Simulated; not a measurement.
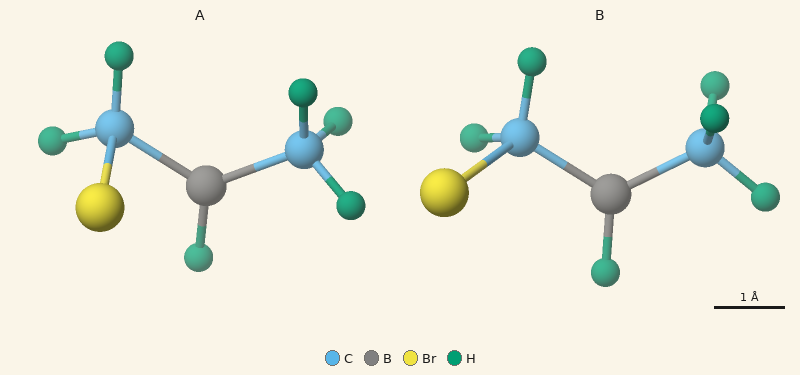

Two geometries of C$_{2}$H$_{6}$BBr (coarse preliminary run), drawn at one scale. One is the start of a relaxation, the other its converged end. Style: ball-and-stick. Shown face on.

All numbers below come from RKS PBE-D4/def2-SVP. Set-up: force threshold 0.03 eV/Å; at most 200 steps.

> Which one is relaxed?

Structure A is the relaxed one. The start comes from a force field. After 14 accepted moves (16 points after the start) the energy has fallen by 35.5 kJ/mol. Largest force component: 2 eV/Å at the start, 0.0063 eV/Å at the end. The line search rejected the trial steps at points 10, 14 of the run, counted from 0. The largest move after the best rigid fit is that of the Br atom, 0.83 Å. By element the largest moves are Br 0.83 Å, H 0.73 Å, B 0.20 Å, C 0.19 Å. Some distances before and after: B–Br 2.960 → 2.449 Å, B–H 1.160 → 1.219 Å, B–C 1.522 → 1.571 Å, C–H 1.156 → 1.116 Å. Among the angles between lasting bonds that change: B–C–Br 110.6° → 85.6°, B–C–H 111.4° → 120.3°, H–C–H 106.0° → 112.3°. Among other motions, groups turn about B–C by about 45°.

Cost: the run behind this (10 atoms in its input) took 18 s on 4 threads of Arm Neoverse V1. Launch command: `dft run in.yaml --threads 4 --pin off --events-out ev --progress --plain --max-ram 10444MiB`. The host was shared, and the program was a development build.
